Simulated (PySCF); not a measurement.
**Geometry relaxation, with input and output: C2HF3**

System: C2HF3 (Trifluoroethylene), SMILES FC=C(F)F.
Method: PBE0-D3(BJ)/def2-SVP geometry optimisation, gas phase (PySCF 2.14.0).

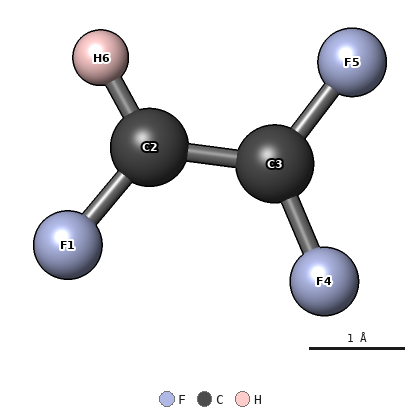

Fig. 1: The input geometry (ball-and-stick view, seen on its broad side; atoms are numbered from 1 in the order of the input). Bond lengths as drawn: C–C 1.33 Å, C–F 1.35 Å and C–H 1.08 Å.

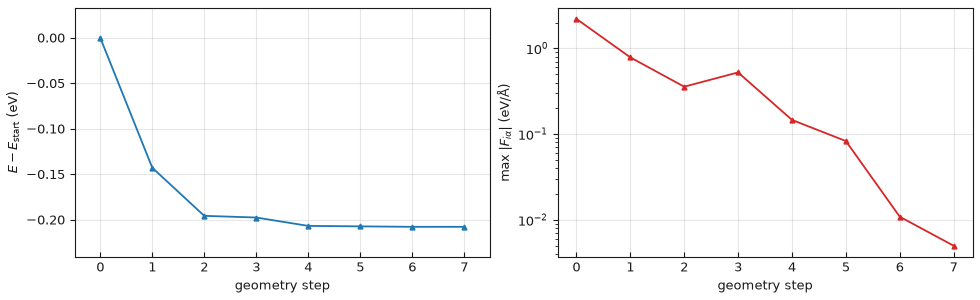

Fig. 2: Progress of the relaxation, step by step (steps are counted from 0).

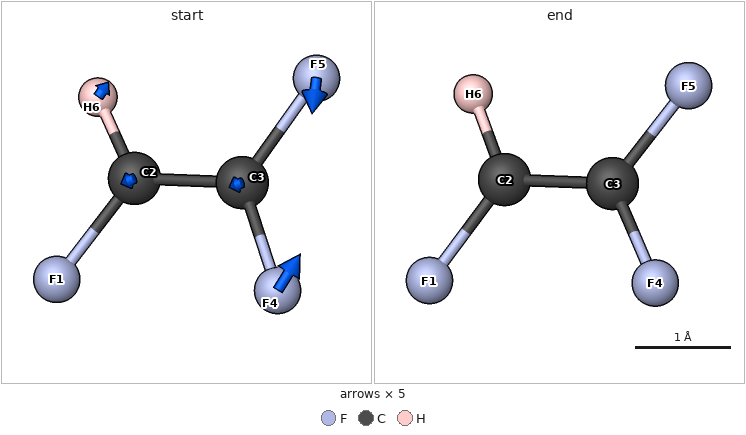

Fig. 3: Before (left) and after (right) the relaxation, at one scale (ball-and-stick view, seen at a tilt). The blue arrows give the displacements, magnified 5 times. The largest move after the best rigid fit is that of F4, 0.093 Å. Largest moves by element: F 0.093 Å, H 0.041 Å, C 0.036 Å. Among the contacts that change: C3–F4 1.349 → 1.306 Å, F1–C2 1.345 → 1.327 Å, C2–H6 1.078 → 1.090 Å. Among the angles that change: F4–C3–F5 120.0° → 112.3°, F1–C2–H6 111.8° → 116.7°, C2–C3–F4 120.2° → 125.0°. After 7 geometry steps the energy has fallen by 0.208 eV. The largest force component goes from 2.2 to 0.005 eV/Å. (Atoms are counted from 1 in the order of the input.)

These pictures come from the run below.

### Input
```
{"job": {"xc": "PBE0", "basis": "def2-SVP", "d3": "d3bj", "grid": 1, "kind": "geom"}, "charge": 0, "multiplicity": 1}
F      1.464839     0.968564     0.160723
C      0.655320    -0.100885     0.054559
C     -0.663668     0.015377    -0.058071
F     -1.239711     1.234773    -0.069318
F     -1.426681    -1.092386    -0.161375
H      1.209902    -1.025443     0.073483
```

The first line tells a small driver script what to run in PySCF; the rest is the geometry in Å.

Command:
```bash
OMP_NUM_THREADS=1 python <driver script> task.json out
```

### Log
```
step   0  E = -375.62180625  max force = 0.042983
step   1  E = -375.62705601  max force = 0.015281
step   2  E = -375.62899894  max force = 0.006953
step   3  E = -375.62906617  max force = 0.010200
step   4  E = -375.62940463  max force = 0.002851
step   5  E = -375.62942366  max force = 0.001616
step   6  E = -375.62944215  max force = 0.000211
step   7  E = -375.62944245  max force = 0.000098
optimisation converged
```

### Trajectory as extended XYZ (Å, eV, eV/Å), 8 frames, from step=0 to step=7
```
6
Properties=species:S:1:pos:R:3:forces:R:3 step=0 energy=-10221.18997
F     1.4648    0.9686    0.1607   -0.7511  -0.3832  -0.0762
C     0.6553   -0.1009    0.0546    0.8098   0.8530   0.1005
C    -0.6637    0.0154   -0.0581   -0.2293   0.2361  -0.0128
F    -1.2397    1.2348   -0.0693   -0.0536  -2.2103  -0.0766
F    -1.4267   -1.0924   -0.1614    0.3565   2.0956   0.0959
H     1.2099   -1.0254    0.0735   -0.1324  -0.5912  -0.0307
6
Properties=species:S:1:pos:R:3:forces:R:3 step=1 energy=-10221.33282
F     1.0570    1.4478    0.1502    0.0353   0.1617   0.0040
C     0.6598    0.1888    0.0664    0.1415   0.5282   0.0393
C    -0.6096   -0.1716   -0.0614   -0.0158   0.1975   0.0147
F    -1.6981    0.5638   -0.1291    0.6273  -0.2379   0.0410
F    -0.8434   -1.4486   -0.1330   -0.7858  -0.7479  -0.1055
H     1.4343   -0.5802    0.1070   -0.0024   0.0984   0.0064
6
Properties=species:S:1:pos:R:3:forces:R:3 step=2 energy=-10221.38569
F     1.0155    1.4618    0.1469   -0.0628   0.0170  -0.0057
C     0.6621    0.1875    0.0667    0.0283  -0.1638  -0.0035
C    -0.6022   -0.2061   -0.0620    0.3575   0.1941   0.0428
F    -1.6355    0.5920   -0.1227   -0.0635  -0.2500  -0.0192
F    -0.9007   -1.4807   -0.1396   -0.3274   0.1138  -0.0230
H     1.4608   -0.5545    0.1107    0.0679   0.0889   0.0086
6
Properties=species:S:1:pos:R:3:forces:R:3 step=3 energy=-10221.38752
F     0.9574    1.4608    0.1420    0.3369   0.1409   0.0448
C     0.6843    0.1659    0.0679   -0.5171   0.0535  -0.0483
C    -0.5872   -0.2090   -0.0605    0.0725  -0.5245  -0.0210
F    -1.6116    0.5934   -0.1210   -0.0059   0.1855   0.0012
F    -0.9542   -1.4678   -0.1436    0.0886   0.0690   0.0225
H     1.5113   -0.5433    0.1151    0.0249   0.0756   0.0008
6
Properties=species:S:1:pos:R:3:forces:R:3 step=4 energy=-10221.39673
F     0.9975    1.4627    0.1462   -0.0184  -0.0033  -0.0026
C     0.6730    0.1782    0.0672   -0.0591  -0.0610  -0.0076
C    -0.5928   -0.2123   -0.0613    0.0090  -0.1045  -0.0057
F    -1.6255    0.5818   -0.1229   -0.0405   0.1466  -0.0018
F    -0.9460   -1.4730   -0.1425    0.1004   0.0238   0.0188
H     1.4938   -0.5375    0.1134    0.0086  -0.0016  -0.0011
6
Properties=species:S:1:pos:R:3:forces:R:3 step=5 energy=-10221.39725
F     0.9890    1.4611    0.1466    0.0150   0.0011  -0.0031
C     0.6699    0.1754    0.0664    0.0434  -0.0124   0.0060
C    -0.5941   -0.2145   -0.0619    0.0208   0.0468   0.0062
F    -1.6197    0.5937   -0.1226   -0.0129  -0.0831  -0.0061
F    -0.9371   -1.4763   -0.1407   -0.0763   0.0310  -0.0041
H     1.4919   -0.5395    0.1123    0.0100   0.0166   0.0011
6
Properties=species:S:1:pos:R:3:forces:R:3 step=6 energy=-10221.39775
F     0.9913    1.4613    0.1466    0.0062   0.0006  -0.0029
C     0.6715    0.1756    0.0668   -0.0044  -0.0109   0.0000
C    -0.5935   -0.2138   -0.0616    0.0032  -0.0065  -0.0001
F    -1.6221    0.5892   -0.1231   -0.0014   0.0047  -0.0015
F    -0.9419   -1.4744   -0.1413   -0.0051   0.0097   0.0039
H     1.4947   -0.5379    0.1125    0.0014   0.0025   0.0004
6
Properties=species:S:1:pos:R:3:forces:R:3 step=7 energy=-10221.39776
F     0.9911    1.4613    0.1465    0.0050  -0.0021  -0.0026
C     0.6715    0.1754    0.0669   -0.0009  -0.0049  -0.0002
C    -0.5935   -0.2140   -0.0617   -0.0005  -0.0015   0.0005
F    -1.6220    0.5892   -0.1230    0.0008   0.0047  -0.0017
F    -0.9423   -1.4743   -0.1414   -0.0047   0.0035   0.0040
H     1.4950   -0.5376    0.1127    0.0003   0.0004   0.0001
```

### Key numbers

- outcome: converged
- total energy: −375.629442 hartree
- dipole moment: 1.18 D
- point group: Cs
- hardware: 1 CPU thread, shared host
- wall time: 19 s
- peak memory: 0.31 GiB

Hardware: one thread of Arm Neoverse N1. The machine was shared with other jobs.
